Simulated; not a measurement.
**CH₂OSi₂ (SMILES O=[SiH]C=[Si]): density, localisation and related maps**

Input file:

```
crystal:
  periodic: [false, false, false]
  atoms:
    - {symbol: C, position_ang: [1.533455, -0.146293, -1.192769]}
    - {symbol: O, position_ang: [-0.180476, -1.776252, 0.673241]}
    - {symbol: Si, position_ang: [-0.016270, -0.670520, -0.380863]}
    - {symbol: Si, position_ang: [1.564410, 1.115642, -2.362873]}
    - {symbol: H, position_ang: [-1.168909, 0.133794, -0.877460]}
    - {symbol: H, position_ang: [2.414269, -0.706003, -0.863587]}
basis:
  gaussian:
    orbitals: def2-TZVPD
hamiltonian:
  xc: pbe0
output: {forces: true, orbitals: {seedname: orbitals}}
```

Launched as:

```sh
dft run input.yaml --threads 1 --pin off --max-ram 2610MiB --events-out events.jsonl --progress --plain --runs-dir runs
```

Geometry: B3LYP/6-31G*.

Level of theory: isolated molecule in a Gaussian basis; Kohn-Sham density functional theory, functional PBE0.

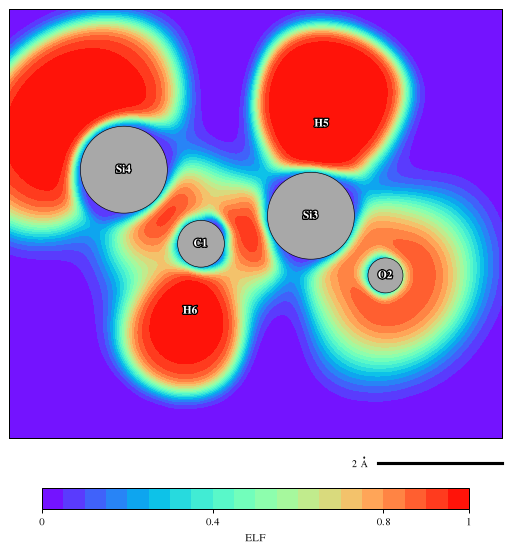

Figure 1. Electron localisation function on the molecular plane. Grey discs cover the atomic cores.

> Interpret the plot.

The section cuts through C, O, Si and H sites.
Si–O (1.54 Å): the ELF peaks at about 0.80 between the atoms; a polar covalent bond.
C–Si (1.72 Å): the ELF peaks at about 0.90 between the atoms (a covalent bond).
C–H (1.09 Å): the ELF climbs to about 1 towards the hydrogen, as it does in any bond to H: an ordinary covalent bond to hydrogen.
C–Si (1.83 Å): the ELF peaks at about 0.95 between the atoms: a covalent bond.
Si–H (1.49 Å): the ELF climbs to about 1 towards the hydrogen.
The ELF also peaks beside O2 and Si4, away from the bonds: lone-pair regions.

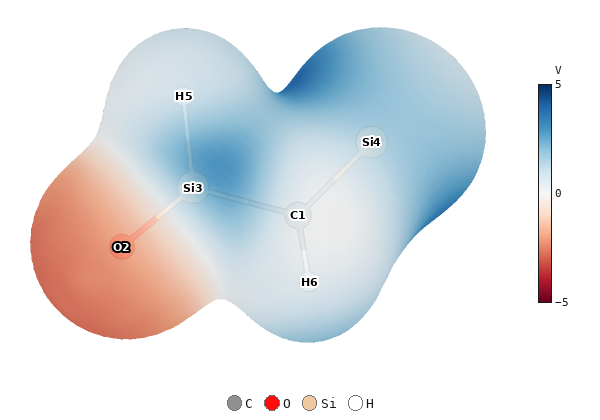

Figure 2. The molecular electrostatic potential painted on the density surface at 0.004 e/bohr³, seen at a tilt; red is negative and blue positive.

> Describe the electrostatic potential map.

The most negative region (about −2.7 V) lies over O2, the most positive (about +3.9 V) over Si4. O2 is a likely acceptor of a hydrogen bond.

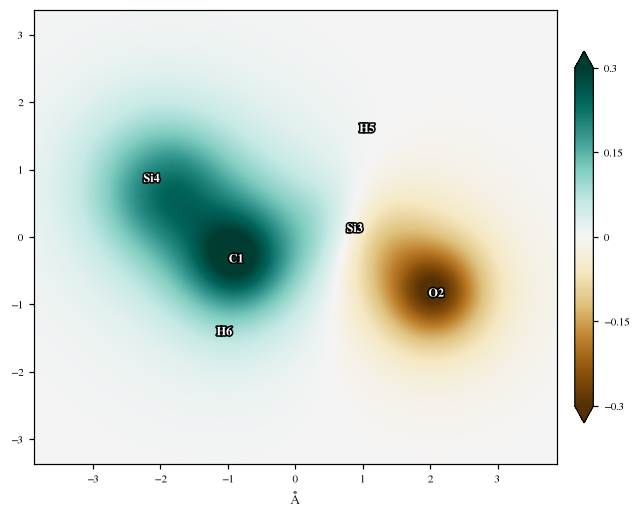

Figure 3. The HOMO−1 on a plane 0.8 Å above the molecular plane (values in Å⁻³ᐟ²; the overall sign is arbitrary).

> Describe this orbital and give its energy.

Its weight (Hirshfeld) is mainly on C1 (about 30 %), O2 (about 30 %), Si4 (about 25 %) and Si3 (about 10 %); it changes sign across the molecular plane (π type); π-bonding across C1–Si4 and O2–Si3; π-antibonding (a node) across C1–Si3. Its energy is −7.67 eV.

Time and hardware: the run behind this (6 atoms in its input) took 4.2 s on one thread of Intel Xeon 6975P-C (Granite Rapids). The host was shared, and the program was a development build.
